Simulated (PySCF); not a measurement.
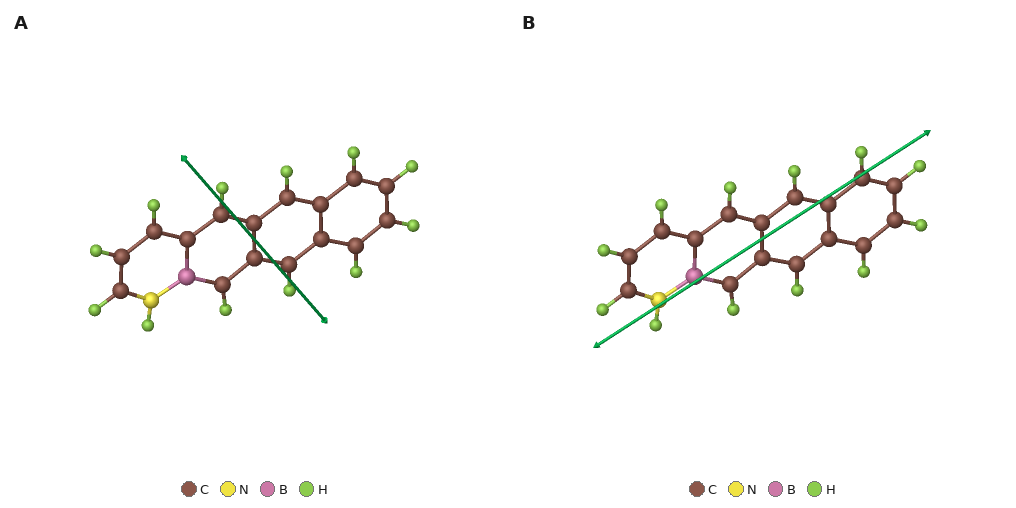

The double arrows show the directions of two transition dipoles from the ground state (lengths mean nothing). The computed structure is the end point of a GFN2-xTB optimisation. No frequency run is at hand to confirm it as a minimum. Properties computed with TDA ωB97X-D/def2-SVP, vertical, gas phase, core orbitals frozen in the response, virtual orbitals cut by energy (PySCF 2.14.0).

### One belongs to singlet state 1 and one to singlet state 3. Which is which?

A: state 1, 2.49 eV (498 nm), oscillator strength 0.15, mainly HOMO → LUMO (weight 0.94).
B: state 3, 4.03 eV (308 nm), oscillator strength 0.16, mainly HOMO → LUMO+1 (weight 0.70).

The geometry is semi-empirical. Around B such bond lengths and angles can be off by a tenth of an ångström or more and by several degrees, and values that hang on the shape move with them.

Time and hardware: the PySCF run behind this (30 atoms in its input) took 37 s of wall time on one thread of Arm Neoverse V2, with a peak memory of 0.57 GiB. The host was shared with other jobs.
